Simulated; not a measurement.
```xyz
10

C     0.6699    0.7623   -1.4420
C     0.3596    0.7156    0.0477
F    -1.3469   -0.7274    2.6282
In   -1.1351   -0.7172    0.6611
H    -2.2097   -1.8645   -0.0435
H     1.0503   -0.2004   -1.8184
H     1.4384    1.5206   -1.6684
H     1.2558    0.4783    0.6441
H     0.0002    1.6898    0.4187
H    -0.2166    1.0158   -2.0444
```

Geometry: PBE0-D3(BJ)/def2-SVP; core potentials replace the inner electrons of In.

All numbers below come from isolated molecule in a Gaussian basis; Kohn-Sham density functional theory, functional PBE0.

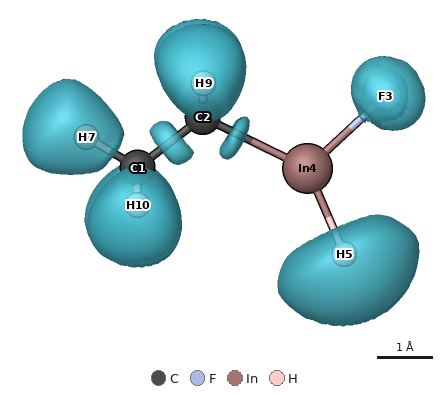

C2H6FIn (SMILES C[CH2][InH][F]). Isosurface of the electron localisation function at 0.8 (cyan), seen across its widest extent. Core shells and regions of very low density are left out.

> Where are the electrons localised?

The surface consists of one region between bonded C–C atoms (shared pairs), six regions around hydrogen nuclei, one lobe of the valence shell of C pointing towards In (polar bonds) and one region wrapped around F (its valence shell). Profiles from the grid: C–C (1.52 Å): the ELF peaks at about 0.95 between the atoms; localised, covalent bonding. In–F (1.98 Å): the ELF peaks at about 0.85 in the valence shell of F, 0.6 Å from its nucleus, and drops to about 0.10 between the two atoms.

Run time: the run behind this (10 atoms in its input) took 8.1 s (wall time) on 2 threads of Arm Neoverse V1. The command was `dft run input.yaml --threads 2 --pin off --max-ram 4350MiB --events-out events.jsonl --progress --plain --runs-dir runs`. The host was shared, so the time is rough. The program was a development build.
